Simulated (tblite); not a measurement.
# Geometry relaxation, with input and output: C$_{5}$H$_{4}$AlBr (part 2 of 2)

C$_{5}$H$_{4}$AlBr; GFN2-xTB geometry optimisation, gas phase (tblite 0.8.0). It belongs to a series of runs on one base structure; here: H on Al replaced by propynyl.

Geometry of the input (Å):
```
C  3.6729  0.0538  1.5286
C  2.8640  0.0728  0.6118
Al 1.5896  0.0940  -0.8293
Br 2.3317  0.6826  -2.9939
C  -0.3362  -0.0774  -0.4980
C  -1.5223  -0.1975  -0.2920
C  -2.9619  -0.3501  -0.0374
H  4.3593  0.0472  2.3468
H  -3.1170  -0.8868  0.9468
H  -3.3892  -1.0268  -0.7959
H  -3.4855  0.6307  -0.0134
```

Trajectory as extended XYZ, continued
```
11
Properties=species:S:1:pos:R:3:forces:R:3 step=40 energy=-484.83602
C     3.7265    0.0628    1.5003   -0.0010  -0.0040  -0.0020
C     2.8706    0.1318    0.6462    0.0040  -0.0170  -0.0020
Al    1.5259    0.1877   -0.7497    0.0100   0.0070   0.0290
Br    2.3066    0.5792   -2.8365   -0.0080  -0.0010  -0.0060
C    -0.3690   -0.0559   -0.5109    0.0000  -0.0010   0.0130
C    -1.5564   -0.2065   -0.2995    0.0040  -0.0010  -0.0110
C    -2.9689   -0.3834   -0.0541    0.0120   0.0180  -0.0100
H     4.4651    0.0050    2.2519   -0.0030   0.0120  -0.0120
H    -3.1199   -0.8626    0.9144   -0.0100  -0.0010  -0.0410
H    -3.4087   -1.0027   -0.8370    0.0030   0.0000   0.0370
H    -3.4663    0.5871   -0.0509   -0.0100  -0.0120   0.0040
11
Properties=species:S:1:pos:R:3:forces:R:3 step=42 energy=-484.83631
C     3.7322    0.0628    1.4977   -0.0050  -0.0010  -0.0060
C     2.8715    0.1315    0.6483    0.0090  -0.0110   0.0070
Al    1.5243    0.1920   -0.7441    0.0190  -0.0090   0.0240
Br    2.3089    0.5743   -2.8308   -0.0100   0.0040  -0.0110
C    -0.3699   -0.0513   -0.5052   -0.0080   0.0000   0.0120
C    -1.5574   -0.2066   -0.2977   -0.0270   0.0050  -0.0010
C    -2.9710   -0.3832   -0.0565    0.0000   0.0030  -0.0080
H     4.4749    0.0056    2.2451   -0.0010   0.0090  -0.0070
H    -3.1287   -0.8650    0.9094    0.0120   0.0090  -0.0190
H    -3.4095   -1.0044   -0.8383    0.0080   0.0110   0.0100
H    -3.4698    0.5869   -0.0538    0.0020  -0.0190  -0.0010
11
Properties=species:S:1:pos:R:3:forces:R:3 step=44 energy=-484.83643
C     3.7375    0.0630    1.4956    0.0040   0.0000   0.0020
C     2.8716    0.1340    0.6520    0.0040  -0.0100   0.0020
Al    1.5234    0.1942   -0.7381   -0.0010  -0.0130  -0.0020
Br    2.3105    0.5700   -2.8264   -0.0170   0.0030   0.0040
C    -0.3718   -0.0492   -0.5006    0.0010   0.0030   0.0110
C    -1.5598   -0.2053   -0.2966   -0.0050   0.0080  -0.0030
C    -2.9733   -0.3831   -0.0587   -0.0040  -0.0030  -0.0040
H     4.4843    0.0047    2.2382    0.0070   0.0080   0.0030
H    -3.1337   -0.8661    0.9054    0.0160   0.0020   0.0070
H    -3.4095   -1.0049   -0.8404    0.0000   0.0010  -0.0160
H    -3.4736    0.5854   -0.0563   -0.0050   0.0010  -0.0040
11
Properties=species:S:1:pos:R:3:forces:R:3 step=46 energy=-484.83658
C     3.7446    0.0634    1.4930    0.0270  -0.0010   0.0210
C     2.8720    0.1365    0.6570   -0.0170  -0.0090  -0.0190
Al    1.5222    0.1950   -0.7306   -0.0250  -0.0120  -0.0170
Br    2.3108    0.5648   -2.8202   -0.0220   0.0010   0.0140
C    -0.3746   -0.0462   -0.4937    0.0070   0.0050   0.0080
C    -1.5636   -0.2027   -0.2953    0.0320   0.0080  -0.0090
C    -2.9770   -0.3836   -0.0619   -0.0020  -0.0020   0.0000
H     4.4970    0.0042    2.2295    0.0140   0.0070   0.0120
H    -3.1380   -0.8671    0.9014    0.0090  -0.0060   0.0170
H    -3.4091   -1.0052   -0.8452   -0.0080  -0.0100  -0.0240
H    -3.4790    0.5834   -0.0599   -0.0150   0.0180  -0.0040
11
Properties=species:S:1:pos:R:3:forces:R:3 step=48 energy=-484.83705
C     3.7663    0.0642    1.4861    0.0540   0.0020   0.0400
C     2.8757    0.1365    0.6699   -0.0380  -0.0090  -0.0410
Al    1.5178    0.1953   -0.7090   -0.0460  -0.0070  -0.0190
Br    2.3062    0.5511   -2.8017   -0.0250   0.0000   0.0150
C    -0.3810   -0.0342   -0.4697   -0.0040   0.0020  -0.0040
C    -1.5731   -0.1947   -0.2927    0.0770   0.0070  -0.0120
C    -2.9871   -0.3846   -0.0724    0.0050   0.0040   0.0070
H     4.5342    0.0075    2.2063    0.0160   0.0040   0.0220
H    -3.1490   -0.8705    0.8895   -0.0110  -0.0140   0.0140
H    -3.4091   -1.0067   -0.8608   -0.0080  -0.0150  -0.0190
H    -3.4954    0.5788   -0.0716   -0.0200   0.0270  -0.0040
11
Properties=species:S:1:pos:R:3:forces:R:3 step=49 energy=-484.83735
C     3.7789    0.0644    1.4825    0.0350   0.0060   0.0210
C     2.8789    0.1322    0.6757   -0.0140  -0.0100  -0.0190
Al    1.5147    0.1945   -0.6971   -0.0300  -0.0040  -0.0050
Br    2.3009    0.5442   -2.7911   -0.0230   0.0010   0.0050
C    -0.3839   -0.0258   -0.4544   -0.0180  -0.0040  -0.0130
C    -1.5775   -0.1902   -0.2916    0.0630   0.0050  -0.0050
C    -2.9923   -0.3849   -0.0788    0.0060   0.0050   0.0080
H     4.5548    0.0121    2.1948    0.0070   0.0010   0.0160
H    -3.1550   -0.8728    0.8824   -0.0180  -0.0100   0.0040
H    -3.4093   -1.0078   -0.8697    0.0020  -0.0060  -0.0070
H    -3.5047    0.5767   -0.0786   -0.0100   0.0150  -0.0040
11
Properties=species:S:1:pos:R:3:forces:R:3 step=51 energy=-484.83763
C     3.7798    0.0639    1.4833    0.0160   0.0090   0.0060
C     2.8830    0.1184    0.6716   -0.0050  -0.0050  -0.0070
Al    1.5141    0.1904   -0.6971    0.0120  -0.0020   0.0110
Br    2.2920    0.5474   -2.7920   -0.0170   0.0030  -0.0090
C    -0.3824   -0.0214   -0.4484    0.0060  -0.0060  -0.0240
C    -1.5759   -0.1890   -0.2923   -0.0220  -0.0020   0.0120
C    -2.9912   -0.3842   -0.0802   -0.0010   0.0020   0.0060
H     4.5532    0.0209    2.1991    0.0070  -0.0030   0.0120
H    -3.1535   -0.8731    0.8810   -0.0170   0.0010  -0.0070
H    -3.4089   -1.0081   -0.8709    0.0160   0.0080   0.0030
H    -3.5049    0.5775   -0.0801    0.0040  -0.0060  -0.0030
11
Properties=species:S:1:pos:R:3:forces:R:3 step=53 energy=-484.83778
C     3.7753    0.0640    1.4856   -0.0230   0.0070  -0.0240
C     2.8847    0.1094    0.6657    0.0430  -0.0020   0.0370
Al    1.5161    0.1872   -0.7030    0.0170   0.0000   0.0030
Br    2.2876    0.5538   -2.7990   -0.0170   0.0010  -0.0010
C    -0.3801   -0.0230   -0.4520    0.0020  -0.0080  -0.0200
C    -1.5731   -0.1898   -0.2918   -0.0200  -0.0020   0.0130
C    -2.9883   -0.3835   -0.0777    0.0000   0.0000  -0.0020
H     4.5426    0.0253    2.2089   -0.0030  -0.0020  -0.0030
H    -3.1514   -0.8724    0.8833   -0.0120   0.0020  -0.0010
H    -3.4069   -1.0071   -0.8680    0.0120   0.0050  -0.0020
H    -3.5011    0.5786   -0.0780    0.0010  -0.0020   0.0000
11
Properties=species:S:1:pos:R:3:forces:R:3 step=55 energy=-484.83804
C     3.7825    0.0660    1.4843   -0.0290  -0.0020  -0.0210
C     2.8891    0.1011    0.6666    0.0540   0.0060   0.0460
Al    1.5168    0.1839   -0.6978   -0.0080   0.0000  -0.0060
Br    2.2794    0.5537   -2.7970   -0.0150   0.0000   0.0050
C    -0.3813   -0.0218   -0.4480   -0.0210  -0.0100  -0.0060
C    -1.5751   -0.1859   -0.2867    0.0410   0.0010   0.0030
C    -2.9905   -0.3826   -0.0792    0.0030   0.0010  -0.0070
H     4.5503    0.0303    2.2075   -0.0080   0.0010  -0.0130
H    -3.1585   -0.8734    0.8796   -0.0100  -0.0020   0.0080
H    -3.4008   -1.0060   -0.8734   -0.0040  -0.0060  -0.0100
H    -3.5064    0.5773   -0.0819   -0.0020   0.0120   0.0010
11
Properties=species:S:1:pos:R:3:forces:R:3 step=57 energy=-484.83824
C     3.7979    0.0683    1.4809   -0.0030  -0.0100   0.0060
C     2.8937    0.1013    0.6758    0.0060   0.0100   0.0020
Al    1.5146    0.1839   -0.6831   -0.0110  -0.0010  -0.0020
Br    2.2703    0.5455   -2.7860   -0.0080   0.0020  -0.0010
C    -0.3856   -0.0169   -0.4405   -0.0060  -0.0080   0.0070
C    -1.5797   -0.1817   -0.2831    0.0270  -0.0040   0.0020
C    -2.9960   -0.3826   -0.0849    0.0020   0.0010  -0.0030
H     4.5736    0.0312    2.1952    0.0000   0.0040  -0.0050
H    -3.1693   -0.8757    0.8720   -0.0060   0.0010   0.0010
H    -3.3983   -1.0062   -0.8831   -0.0070  -0.0040  -0.0070
H    -3.5159    0.5754   -0.0893    0.0050   0.0080  -0.0010
11
Properties=species:S:1:pos:R:3:forces:R:3 step=59 energy=-484.83828
C     3.8016    0.0682    1.4806    0.0020  -0.0070   0.0080
C     2.8945    0.1042    0.6790   -0.0100   0.0090  -0.0110
Al    1.5135    0.1850   -0.6789    0.0040  -0.0010   0.0020
Br    2.2682    0.5427   -2.7828   -0.0060   0.0030  -0.0030
C    -0.3866   -0.0155   -0.4393    0.0080  -0.0070   0.0090
C    -1.5805   -0.1820   -0.2835   -0.0080  -0.0080   0.0050
C    -2.9973   -0.3829   -0.0867    0.0000   0.0000  -0.0010
H     4.5802    0.0302    2.1914    0.0040   0.0030   0.0000
H    -3.1715   -0.8760    0.8703   -0.0030   0.0040  -0.0040
H    -3.3998   -1.0067   -0.8850    0.0010   0.0040  -0.0010
H    -3.5170    0.5754   -0.0910    0.0090   0.0010  -0.0030
11
Properties=species:S:1:pos:R:3:forces:R:3 step=61 energy=-484.83836
C     3.8026    0.0667    1.4816   -0.0010   0.0040  -0.0030
C     2.8956    0.1068    0.6800   -0.0100   0.0030  -0.0090
Al    1.5132    0.1851   -0.6772    0.0170   0.0000   0.0030
Br    2.2641    0.5424   -2.7825   -0.0040   0.0030  -0.0020
C    -0.3862   -0.0165   -0.4381    0.0180  -0.0080   0.0110
C    -1.5799   -0.1839   -0.2828   -0.0380  -0.0100   0.0040
C    -2.9974   -0.3830   -0.0879   -0.0020  -0.0020   0.0010
H     4.5832    0.0308    2.1903    0.0020  -0.0020   0.0040
H    -3.1736   -0.8756    0.8691   -0.0010   0.0040  -0.0060
H    -3.4010   -1.0066   -0.8863    0.0090   0.0130   0.0050
H    -3.5152    0.5765   -0.0922    0.0100  -0.0040  -0.0060
11
Properties=species:S:1:pos:R:3:forces:R:3 step=63 energy=-484.83850
C     3.8041    0.0643    1.4828   -0.0010   0.0220  -0.0160
C     2.8989    0.1059    0.6790    0.0030  -0.0040   0.0050
Al    1.5139    0.1825   -0.6752    0.0100   0.0010   0.0010
Br    2.2545    0.5445   -2.7834   -0.0020   0.0020   0.0000
C    -0.3850   -0.0207   -0.4322    0.0080  -0.0100   0.0150
C    -1.5792   -0.1859   -0.2780   -0.0190  -0.0070  -0.0070
C    -2.9977   -0.3824   -0.0895    0.0000  -0.0010   0.0030
H     4.5868    0.0356    2.1898   -0.0070  -0.0130   0.0030
H    -3.1797   -0.8746    0.8663   -0.0020  -0.0020   0.0000
H    -3.3981   -1.0048   -0.8903    0.0040   0.0130   0.0050
H    -3.5132    0.5783   -0.0954    0.0050  -0.0020  -0.0090
11
Properties=species:S:1:pos:R:3:forces:R:3 step=65 energy=-484.83861
C     3.8082    0.0646    1.4817    0.0060   0.0250  -0.0140
C     2.9020    0.1033    0.6789    0.0100  -0.0040   0.0110
Al    1.5142    0.1800   -0.6714   -0.0120   0.0010  -0.0010
Br    2.2471    0.5452   -2.7818   -0.0010   0.0010   0.0010
C    -0.3847   -0.0238   -0.4234   -0.0110  -0.0110   0.0150
C    -1.5801   -0.1859   -0.2731    0.0310  -0.0010  -0.0120
C    -2.9992   -0.3817   -0.0912    0.0020   0.0020   0.0010
H     4.5926    0.0394    2.1871   -0.0110  -0.0150   0.0010
H    -3.1867   -0.8748    0.8628   -0.0040  -0.0050   0.0050
H    -3.3935   -1.0027   -0.8955   -0.0110   0.0000  -0.0020
H    -3.5144    0.5788   -0.1000    0.0010   0.0070  -0.0060
11
Properties=species:S:1:pos:R:3:forces:R:3 step=67 energy=-484.83884
C     3.8210    0.0681    1.4775    0.0150   0.0170  -0.0030
C     2.9078    0.1040    0.6829    0.0070  -0.0010   0.0040
Al    1.5127    0.1776   -0.6591   -0.0270  -0.0010  -0.0030
Br    2.2319    0.5425   -2.7744    0.0000   0.0010   0.0010
C    -0.3850   -0.0292   -0.4029   -0.0230  -0.0090   0.0080
C    -1.5827   -0.1877   -0.2662    0.0660   0.0040   0.0010
C    -3.0033   -0.3809   -0.0965    0.0010   0.0040  -0.0070
H     4.6106    0.0420    2.1770   -0.0080  -0.0110   0.0030
H    -3.2024   -0.8758    0.8543    0.0000   0.0020   0.0010
H    -3.3888   -0.9985   -0.9069   -0.0270  -0.0200  -0.0120
H    -3.5164    0.5805   -0.1115   -0.0030   0.0130   0.0070
11
Properties=species:S:1:pos:R:3:forces:R:3 step=68 energy=-484.83900
C     3.8298    0.0710    1.4751    0.0150   0.0100   0.0000
C     2.9114    0.1073    0.6865    0.0040   0.0000  -0.0030
Al    1.5113    0.1768   -0.6504   -0.0200  -0.0010  -0.0020
Br    2.2205    0.5403   -2.7695    0.0010   0.0020   0.0020
C    -0.3849   -0.0338   -0.3899   -0.0170  -0.0070   0.0020
C    -1.5837   -0.1908   -0.2630    0.0490   0.0030   0.0130
C    -3.0057   -0.3806   -0.1005   -0.0010   0.0040  -0.0130
H     4.6228    0.0419    2.1704   -0.0040  -0.0060   0.0060
H    -3.2123   -0.8760    0.8486    0.0040   0.0100  -0.0060
H    -3.3883   -0.9959   -0.9140   -0.0280  -0.0240  -0.0130
H    -3.5156    0.5825   -0.1192   -0.0030   0.0100   0.0140
11
Properties=species:S:1:pos:R:3:forces:R:3 step=70 energy=-484.83917
C     3.8371    0.0739    1.4737    0.0070   0.0030  -0.0030
C     2.9146    0.1131    0.6901    0.0010   0.0000  -0.0100
Al    1.5100    0.1769   -0.6432    0.0070  -0.0010   0.0010
Br    2.2084    0.5389   -2.7662    0.0040   0.0020   0.0030
C    -0.3838   -0.0399   -0.3793    0.0090  -0.0040  -0.0040
C    -1.5832   -0.1961   -0.2617   -0.0190  -0.0040   0.0180
C    -3.0070   -0.3804   -0.1050   -0.0050   0.0000  -0.0140
H     4.6322    0.0400    2.1661    0.0000  -0.0010   0.0070
H    -3.2193   -0.8749    0.8436    0.0060   0.0140  -0.0100
H    -3.3919   -0.9944   -0.9192   -0.0090  -0.0100  -0.0030
H    -3.5116    0.5857   -0.1250   -0.0020   0.0000   0.0140
11
Properties=species:S:1:pos:R:3:forces:R:3 step=72 energy=-484.83924
C     3.8377    0.0749    1.4737   -0.0010   0.0000  -0.0050
C     2.9158    0.1133    0.6891    0.0090   0.0010  -0.0050
Al    1.5104    0.1762   -0.6434    0.0080  -0.0020   0.0020
Br    2.2052    0.5404   -2.7672    0.0040   0.0020   0.0040
C    -0.3828   -0.0430   -0.3776    0.0050  -0.0040  -0.0020
C    -1.5824   -0.1980   -0.2602   -0.0230  -0.0040   0.0010
C    -3.0069   -0.3802   -0.1064   -0.0030  -0.0020  -0.0020
H     4.6312    0.0400    2.1680    0.0000   0.0020   0.0040
H    -3.2197   -0.8733    0.8427    0.0000   0.0050  -0.0040
H    -3.3935   -0.9946   -0.9199    0.0020   0.0040   0.0040
H    -3.5096    0.5870   -0.1247   -0.0020  -0.0030   0.0020
11
Properties=species:S:1:pos:R:3:forces:R:3 step=74 energy=-484.83926
C     3.8389    0.0757    1.4730   -0.0010  -0.0030  -0.0010
C     2.9174    0.1120    0.6879    0.0120   0.0020  -0.0010
Al    1.5107    0.1751   -0.6429   -0.0020  -0.0030   0.0020
Br    2.2036    0.5414   -2.7670    0.0030   0.0020   0.0040
C    -0.3827   -0.0449   -0.3755   -0.0090  -0.0050   0.0000
C    -1.5827   -0.1983   -0.2579    0.0060   0.0010  -0.0090
C    -3.0074   -0.3799   -0.1069   -0.0010   0.0000   0.0030
H     4.6316    0.0411    2.1684   -0.0010   0.0030   0.0000
H    -3.2218   -0.8728    0.8416   -0.0030  -0.0020   0.0020
H    -3.3922   -0.9941   -0.9213   -0.0020   0.0030   0.0020
H    -3.5100    0.5873   -0.1253   -0.0030   0.0000  -0.0020
11
Properties=species:S:1:pos:R:3:forces:R:3 step=76 energy=-484.83929
C     3.8409    0.0761    1.4722    0.0070  -0.0030   0.0070
C     2.9196    0.1120    0.6870    0.0020   0.0020  -0.0050
Al    1.5105    0.1740   -0.6412   -0.0070  -0.0020   0.0000
Br    2.2020    0.5418   -2.7655    0.0030   0.0020   0.0020
C    -0.3830   -0.0468   -0.3729   -0.0060  -0.0040  -0.0010
C    -1.5834   -0.1987   -0.2570    0.0160   0.0020  -0.0050
C    -3.0082   -0.3796   -0.1074   -0.0020   0.0030   0.0010
H     4.6334    0.0421    2.1679    0.0000   0.0030   0.0000
H    -3.2245   -0.8727    0.8404   -0.0020  -0.0030   0.0050
H    -3.3913   -0.9932   -0.9227   -0.0090  -0.0030  -0.0030
H    -3.5106    0.5876   -0.1267   -0.0030   0.0030   0.0000
11
Properties=species:S:1:pos:R:3:forces:R:3 step=78 energy=-484.83933
C     3.8433    0.0762    1.4719    0.0060   0.0010   0.0070
C     2.9232    0.1134    0.6853   -0.0070  -0.0020  -0.0040
Al    1.5103    0.1728   -0.6394   -0.0030  -0.0010  -0.0020
Br    2.2007    0.5428   -2.7637    0.0010   0.0020   0.0010
C    -0.3833   -0.0502   -0.3710    0.0040  -0.0020  -0.0030
C    -1.5841   -0.2000   -0.2579    0.0050   0.0010   0.0030
C    -3.0092   -0.3793   -0.1083   -0.0020   0.0020   0.0000
H     4.6350    0.0429    2.1684    0.0030   0.0020  -0.0010
H    -3.2263   -0.8720    0.8397    0.0010  -0.0030   0.0030
H    -3.3933   -0.9925   -0.9234   -0.0080  -0.0030  -0.0030
H    -3.5108    0.5884   -0.1275    0.0000   0.0030  -0.0010
```

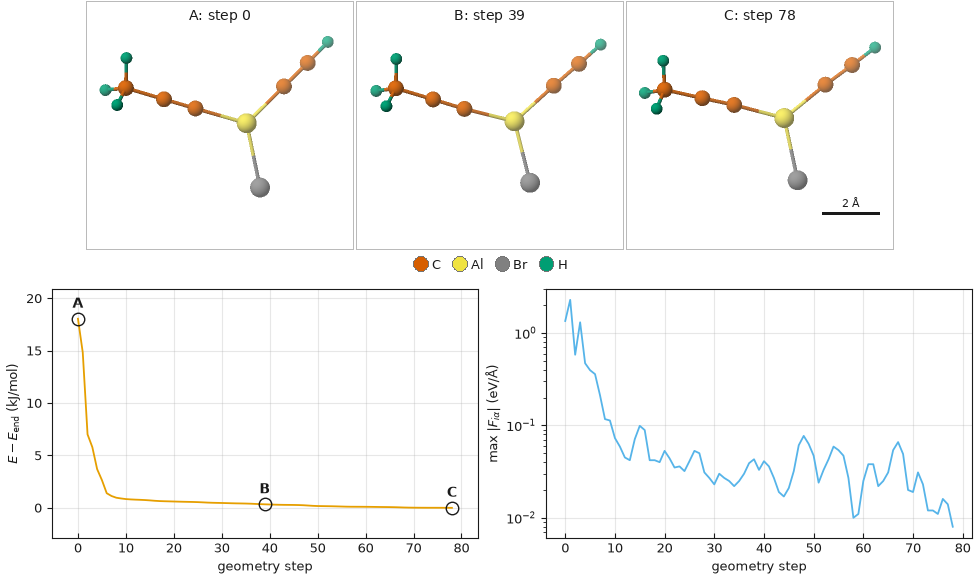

Figure 1. Frames of the relaxation (ball-and-stick view, seen at a tilt) above the curves, on which the letters mark them (steps are counted from 0).

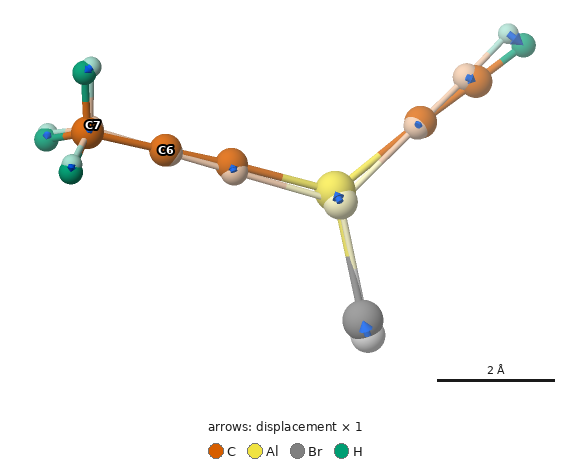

Figure 2. Start (faint) and end (solid) with the displacements as blue arrows, at true length (ball-and-stick view, seen at a tilt). The two geometries are laid on each other by the best rigid fit. Over 78 geometry steps the energy falls by 18.0 kJ/mol. Largest force component: 1.4 eV/Å at the start, 0.008 eV/Å at the end. The atom that moves furthest after the best rigid fit is H8 (0.33 Å). Largest moves by element: H 0.33 Å, Br 0.30 Å, Al 0.22 Å, C 0.18 Å. Among the contacts that change: Al3–Br4 2.363 → 2.264 Å, C7–H9 1.132 → 1.090 Å, Al3–C5 1.962 → 1.925 Å, C6–C7 1.470 → 1.444 Å. Among the angles that change: C2–Al3–C5 121.5° → 128.2°, H9–C7–H10 104.7° → 109.0°, C2–Al3–Br4 118.7° → 115.1°. (Atoms are counted from 1 in the order of the input.)

Results in brief

```tsv
quantity	value
outcome	converged
total energy	−484.8393 eV
wall time	0.81 s
peak memory	0.18 GiB
```

Hardware: one thread of Arm Neoverse N1. The host was shared with other jobs.
